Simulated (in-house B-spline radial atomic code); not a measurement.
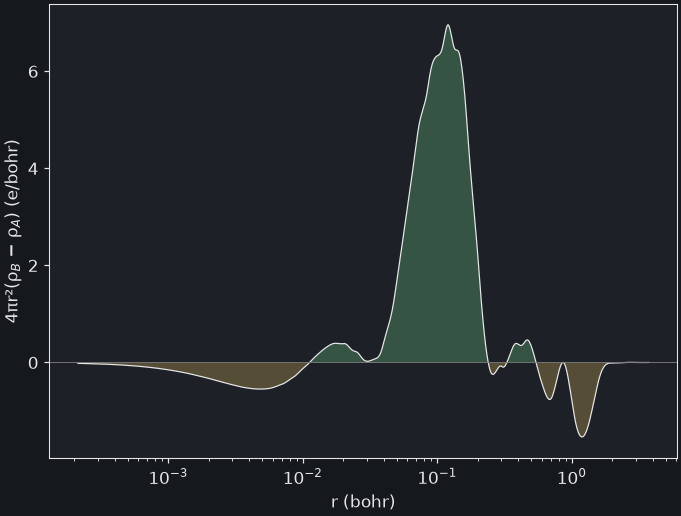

The plutonium ion Pu⁵⁹⁺ was computed in two configurations: [Ar] 3d10 4s1 4p6; [Ar] 3d9 4s2 4p5 7f1 (open shells shared over both j by 2j + 1). Theory: Dirac-Hartree-Fock, average of configuration, Fermi nucleus, basis-set limit (computed with an in-house B-spline radial code).

The plot shows the radial density of run B less that of run A; on the logarithmic r axis, areas aren't charges.

Q: Which run is A and which is B? Where does the charge move?

Answer: A is [Ar] 3d9 4s2 4p5 7f1 (open shells shared over both j by 2j + 1); B is [Ar] 3d10 4s1 4p6. B holds 0.89 electrons more than A where the difference is positive (most at r = 0.12 bohr) and 0.89 electrons fewer where it is negative (most at r = 1.2 bohr), with no net change. The energy of B less that of A is −5735 eV.

Timing: of two timed runs behind this, the shorter took 0.37 s of wall time and the longer 0.64 s, on one thread (processor not recorded).
